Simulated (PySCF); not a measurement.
## C5H5Cl3Si: geometry relaxation

The run: geometry relaxation of C5H5Cl3Si. Method and program: PBE0-D3(BJ)/def2-SVP geometry optimisation from the GFN2-xTB point and Hessian, gas phase (PySCF 2.14.0).

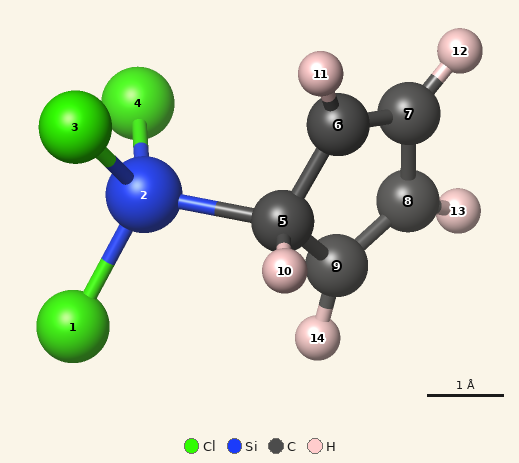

Figure 1. The structure as given in the input (ball-and-stick view, seen at a tilt; atoms are numbered from 1 in the order of the input).

### The input
```
{"job": {"xc": "PBE0", "basis": "def2-SVP", "kind": "refine"}, "charge": 0, "multiplicity": 1}
Cl     2.863275     1.844339     0.121921
Si     1.913541     0.089344    -0.205301
Cl     3.055433    -1.421531     0.503099
Cl     1.601503    -0.159522    -2.180401
C      0.227997     0.097319     0.715435
C     -0.526926    -1.155616     0.422642
C     -1.638213    -0.854786    -0.267128
C     -1.722847     0.574340    -0.433997
C     -0.663677     1.152864     0.153117
H      0.414766     0.233038     1.782009
H     -0.183840    -2.127403     0.723999
H     -2.372954    -1.547889    -0.634959
H     -2.528237     1.073925    -0.941226
H     -0.440500     2.201105     0.218625
```

The first line tells a small driver script what to run in PySCF; the rest is the geometry in Å.

Hardware: 1 CPU thread, shared host.

Command:
```bash
OMP_NUM_THREADS=1 python <driver script> task.json out
```

### Log
```
step      E/eV     max force
  0    -50676.34795   1.5518
  1    -50676.45648   0.3281
  2    -50676.46360   0.1017
  3    -50676.46423   0.0489
  4    -50676.46496   0.0162
  5    -50676.46502   0.0101
```

### Trajectory as extended XYZ (Å, eV, eV/Å), 6 frames, from step=0 to step=5
```
14
Properties=species:S:1:pos:R:3:forces:R:3 step=0 energy=-50676.34795
Cl    2.8633    1.8443    0.1219    0.3210   0.5390   0.0900
Si    1.9135    0.0893   -0.2053   -1.4040  -0.0030   0.6610
Cl    3.0554   -1.4215    0.5031    0.3890  -0.4670   0.2080
Cl    1.6015   -0.1595   -2.1804   -0.0340  -0.0740  -0.6130
C     0.2280    0.0973    0.7154   -0.0460  -0.0780  -0.6590
C    -0.5269   -1.1556    0.4226    0.6200   0.0930   0.1960
C    -1.6382   -0.8548   -0.2671   -0.1380   0.0830  -0.0950
C    -1.7228    0.5743   -0.4340   -0.1280  -0.1180  -0.0720
C    -0.6637    1.1529    0.1531    0.6230   0.0280   0.2030
H     0.4148    0.2330    1.7820    0.3370   0.0710   0.4370
H    -0.1838   -2.1274    0.7240    0.1590  -0.6160   0.1270
H    -2.3730   -1.5479   -0.6350   -0.3690  -0.4590  -0.1830
H    -2.5282    1.0739   -0.9412   -0.4170   0.3600  -0.2780
H    -0.4405    2.2011    0.2186    0.0850   0.6420  -0.0200
14
Properties=species:S:1:pos:R:3:forces:R:3 step=1 energy=-50676.45648
Cl    2.8267    1.8650    0.0811   -0.1550  -0.1990  -0.0060
Si    1.8152    0.0833   -0.1954    0.3130   0.0070  -0.0980
Cl    3.0441   -1.4328    0.4882   -0.1890   0.1780  -0.0560
Cl    1.5235   -0.1849   -2.2087   -0.0200   0.0260   0.2010
C     0.2054    0.0989    0.7705   -0.0160   0.0220   0.2160
C    -0.5186   -1.1641    0.4561   -0.0310  -0.0570  -0.0250
C    -1.6096   -0.8579   -0.2913   -0.0300  -0.0980   0.0020
C    -1.6927    0.5813   -0.4549   -0.0390   0.0900  -0.0220
C    -0.6533    1.1690    0.1908   -0.0390   0.0400  -0.0420
H     0.4840    0.2363    1.8366    0.0230  -0.0220  -0.2040
H    -0.1856   -2.1581    0.7587    0.0190   0.0460  -0.0200
H    -2.3228   -1.5767   -0.7044    0.0670   0.0600   0.0260
H    -2.4776    1.1036   -1.0089    0.0720  -0.0450   0.0380
H    -0.4394    2.2367    0.2592    0.0250  -0.0470  -0.0100
14
Properties=species:S:1:pos:R:3:forces:R:3 step=2 energy=-50676.46360
Cl    2.8219    1.8442    0.1269    0.0190  -0.0110  -0.0190
Si    1.8109    0.0860   -0.2005   -0.0590  -0.0040   0.0210
Cl    2.9885   -1.4621    0.4602    0.0270   0.0110  -0.0180
Cl    1.4805   -0.1343   -2.2047    0.0370  -0.0020   0.0190
C     0.2063    0.1073    0.7761   -0.0040   0.0120   0.0830
C    -0.5103   -1.1613    0.4711   -0.0480   0.0040  -0.0230
C    -1.5987   -0.8653   -0.2852   -0.0010  -0.0190   0.0080
C    -1.6851    0.5735   -0.4640   -0.0130   0.0190   0.0090
C    -0.6506    1.1701    0.1822   -0.0380   0.0060  -0.0010
H     0.5044    0.2561    1.8320   -0.0020  -0.0120  -0.1010
H    -0.1679   -2.1500    0.7793   -0.0040   0.0330  -0.0120
H    -2.3044   -1.5893   -0.6990    0.0370   0.0330   0.0120
H    -2.4648    1.0872   -1.0315    0.0490  -0.0320   0.0230
H    -0.4314    2.2375    0.2349    0.0000  -0.0370  -0.0010
14
Properties=species:S:1:pos:R:3:forces:R:3 step=3 energy=-50676.46423
Cl    2.7903    1.8658    0.0707    0.0240   0.0350   0.0060
Si    1.8117    0.0819   -0.1987   -0.0430   0.0030   0.0230
Cl    3.0244   -1.4144    0.5110    0.0260  -0.0300   0.0120
Cl    1.5073   -0.2094   -2.1951   -0.0120   0.0040  -0.0370
C     0.2046    0.0965    0.7737   -0.0010  -0.0050  -0.0180
C    -0.5174   -1.1650    0.4520    0.0200  -0.0030   0.0300
C    -1.6077   -0.8553   -0.2935   -0.0070   0.0220  -0.0030
C    -1.6903    0.5863   -0.4494    0.0070  -0.0220  -0.0040
C    -0.6510    1.1702    0.1987    0.0040  -0.0180   0.0000
H     0.5084    0.2284    1.8270    0.0070   0.0000   0.0070
H    -0.1732   -2.1580    0.7408   -0.0050  -0.0020   0.0020
H    -2.3148   -1.5701   -0.7165   -0.0010  -0.0020  -0.0060
H    -2.4683    1.1085   -1.0070   -0.0140   0.0120  -0.0120
H    -0.4246    2.2341    0.2641   -0.0050   0.0060   0.0000
14
Properties=species:S:1:pos:R:3:forces:R:3 step=4 energy=-50676.46496
Cl    2.8103    1.8523    0.0957   -0.0060   0.0100   0.0060
Si    1.8069    0.0838   -0.1978    0.0080   0.0010  -0.0040
Cl    3.0126   -1.4363    0.4776   -0.0060  -0.0070   0.0070
Cl    1.4922   -0.1683   -2.1991   -0.0070  -0.0040  -0.0140
C     0.2024    0.1016    0.7794   -0.0070   0.0000  -0.0040
C    -0.5172   -1.1630    0.4662   -0.0030   0.0060  -0.0090
C    -1.6033   -0.8604   -0.2895    0.0070   0.0010   0.0040
C    -1.6869    0.5791   -0.4584    0.0050   0.0000   0.0060
C    -0.6529    1.1694    0.1929    0.0010  -0.0020  -0.0010
H     0.5083    0.2425    1.8308    0.0020   0.0020   0.0060
H    -0.1749   -2.1530    0.7661    0.0020  -0.0100   0.0010
H    -2.3068   -1.5792   -0.7121    0.0010  -0.0040   0.0000
H    -2.4619    1.0965   -1.0259    0.0030  -0.0010   0.0020
H    -0.4295    2.2344    0.2519    0.0000   0.0070  -0.0010
14
Properties=species:S:1:pos:R:3:forces:R:3 step=5 energy=-50676.46502
Cl    2.8058    1.8548    0.0941   -0.0010  -0.0060  -0.0020
Si    1.8058    0.0837   -0.1994   -0.0010   0.0000   0.0000
Cl    3.0079   -1.4378    0.4805    0.0010   0.0050  -0.0030
Cl    1.4886   -0.1719   -2.2008    0.0030   0.0020   0.0070
C     0.2028    0.1019    0.7804   -0.0010   0.0010   0.0090
C    -0.5159   -1.1628    0.4661   -0.0050  -0.0010  -0.0040
C    -1.6014   -0.8600   -0.2906    0.0010  -0.0050   0.0020
C    -1.6853    0.5795   -0.4582    0.0000   0.0050   0.0010
C    -0.6521    1.1700    0.1946   -0.0060  -0.0010  -0.0040
H     0.5104    0.2423    1.8319   -0.0010  -0.0010  -0.0100
H    -0.1739   -2.1534    0.7656    0.0010   0.0020  -0.0010
H    -2.3038   -1.5792   -0.7146    0.0050   0.0040   0.0030
H    -2.4598    1.0972   -1.0263    0.0050  -0.0030   0.0030
H    -0.4297    2.2353    0.2545    0.0000  -0.0020   0.0000
```

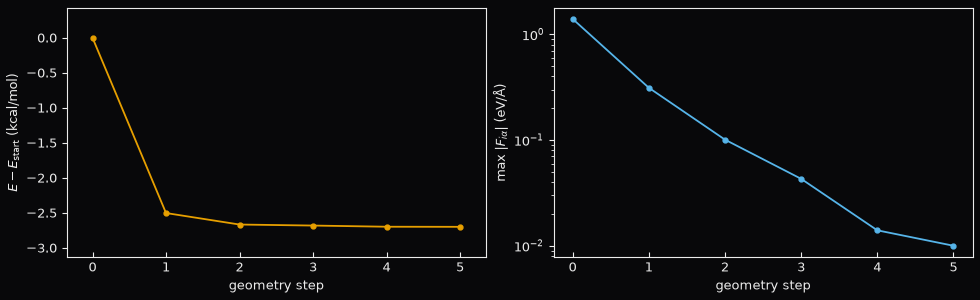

Figure 2. Progress of the relaxation, step by step (steps are counted from 0).

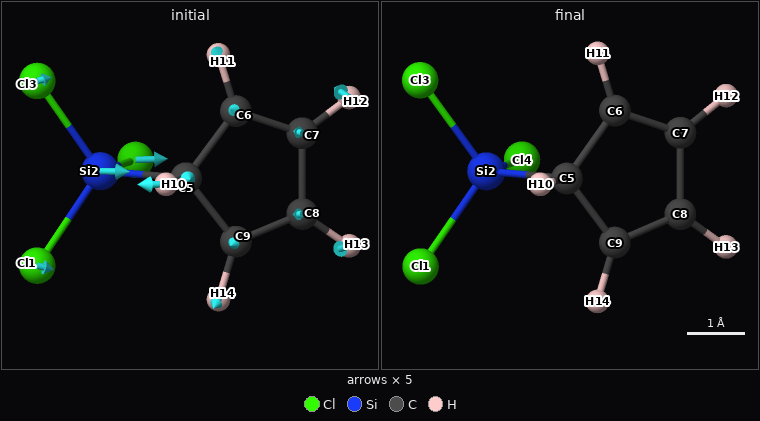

Figure 3. Before (left) and after (right) the relaxation, at one scale (ball-and-stick view, seen at a tilt). The teal arrows give the displacements, magnified 5 times. Over 5 geometry steps the energy falls by 2.70 kcal/mol. The largest force component goes from 1.4 to 0.01 eV/Å. The largest moves after the best rigid fit, 0.12 Å, are those of Cl4 and H13. Largest moves by element: Cl 0.12 Å, H 0.11 Å, Si 0.11 Å, C 0.07 Å. Among the contacts that change: Si2–C5 1.921 → 1.879 Å, Cl1–Si2 2.022 → 2.055 Å, Si2–Cl4 2.015 → 2.042 Å, C6–H11 1.074 → 1.090 Å. Among the angles that change: C6–C5–H10 112.5° → 116.3°, Si2–C5–H10 108.6° → 105.1°, Si2–C5–C6 110.3° → 107.1°. (Atoms are counted from 1 in the order of the input.)

### Results in brief

- outcome: converged
- total energy: −1862.325755 hartree
- wall time: 2.3 min
- peak memory: 0.8 GiB

Hardware used: one thread of Arm Neoverse V2. The machine was shared with other jobs.
